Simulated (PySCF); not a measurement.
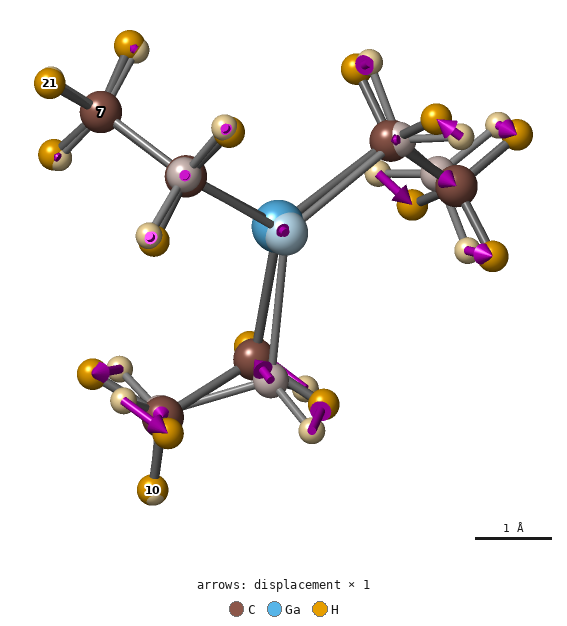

A relaxation of C$_{6}$H$_{15}$Ga. The starting structure is drawn faded, the final one solid; purple arrows show the displacements, at their true length. The two geometries are superimposed by the best rigid fit.

The picture is a ball-and-stick view, seen at a tilt.

The start comes from GFN2-xTB.

Theory: PBE0-D3(BJ)/def2-SVP geometry optimisation, gas phase (PySCF). 

### Atoms of which element are displaced furthest, and by how much?

Hydrogen: up to 1.02 Å, against 0.48 Å for carbon.

### Describe the change and its energy.

An H atom moves most after the best rigid fit: 1.02 Å. Largest moves by element: H 1.02 Å, C 0.48 Å, Ga 0.19 Å. Some distances before and after: C–Ga 2.079 → 1.985 Å, C–H 1.091 → 1.103 Å, C–C 1.532 → 1.525 Å. Bond angles that change, for instance: C–C–Ga 111.6° → 115.7°, Ga–C–C 112.5° → 115.8°, Ga–C–H 110.3° → 107.1°. Among other motions, groups turn about C–Ga by about 30°, C–Ga by about 25°. Over 14 geometry steps the energy falls by 0.232 eV. The largest force component goes from 1 to 0.011 eV/Å.

The PBE0-D3(BJ)/def2-SVP geometry optimisation behind this (22 atoms in its input) took 4.4 min on one thread (processor not recorded).
